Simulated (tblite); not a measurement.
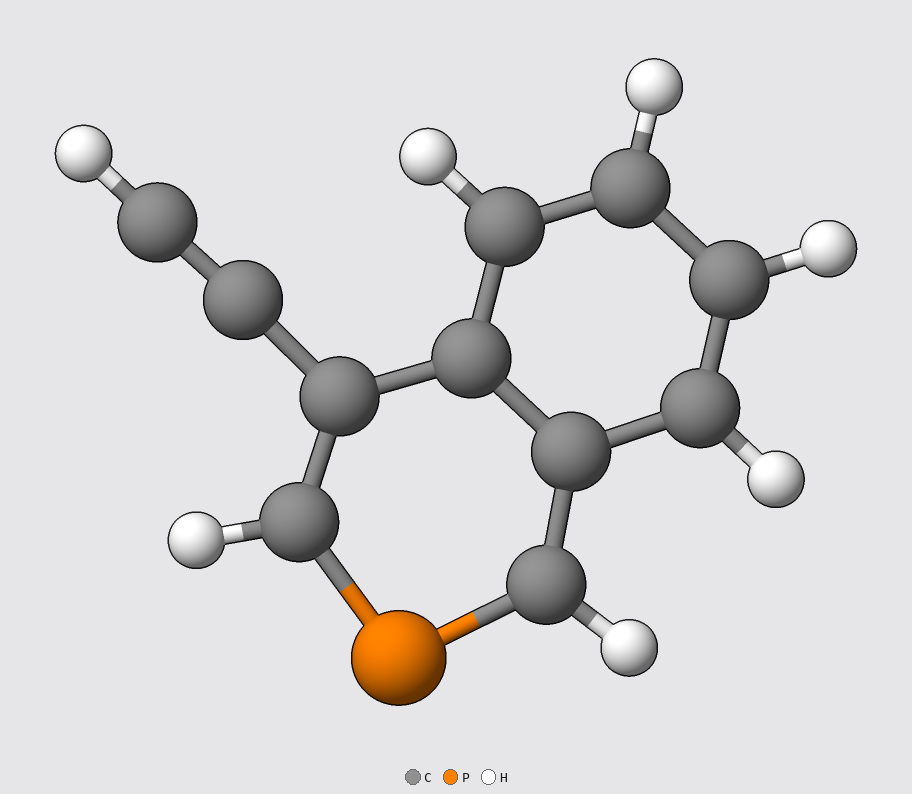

The picture comes from a calculation with tblite.

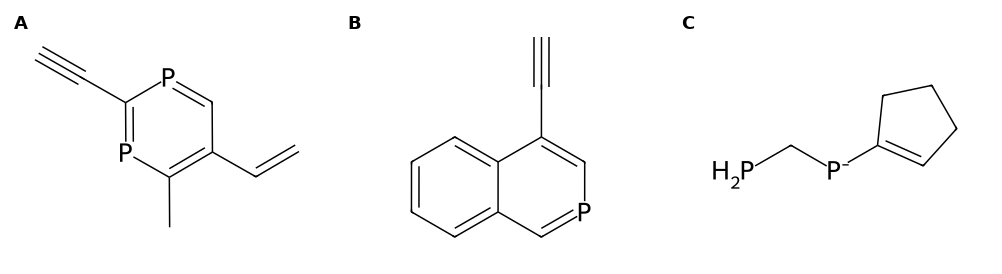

### The first picture shows one of the molecules drawn in the second. Which?

B, `C#Cc1cpcc2ccccc12`.

Timing: 3 timed runs behind this (inputs of 19 atoms) took 0.81 to 1.1 s of wall time each, on one thread of Arm Neoverse V1. The hosts were shared with other jobs.
